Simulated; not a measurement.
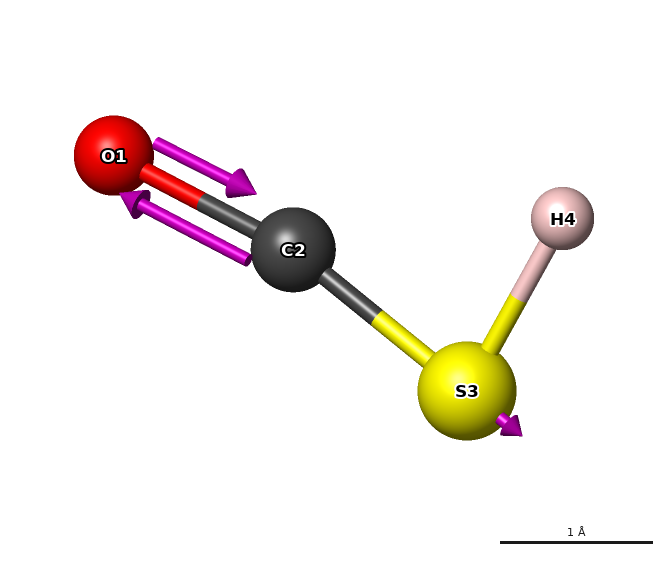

Arrows show the forces on the atoms, 0.06 Å of arrow for 1 eV/Å; forces under a tenth of the largest aren't drawn. The species has charge +1 and is a spin singlet. Level of theory: PBE0-D4/def2-TZVPP.

> On which atom is the force largest, and how large is it?

On C2: 17.79 eV/Å.

> Which bond do the forces act along most?

O1–C2, now 1.481 Å: the forces pull its atoms together, so a first step downhill shortens it.

List the force components in the frame of the picture (x right, y up, z towards the viewer), in eV/Å.

| atom | Fx | Fy | Fz |
| --- | --- | --- | --- |
| O1 | 11.13 | −5.65 | 6.13 |
| C2 | −14.32 | 7.47 | −7.47 |
| S3 | 2.50 | −2.04 | 1.01 |
| H4 | 0.69 | 0.22 | 0.32 |

Time and hardware: the PBE0-D4/def2-TZVPP run behind this (4 atoms in its input) took 0.75 s (wall time) on 4 threads (processor not recorded). The program was a development build.
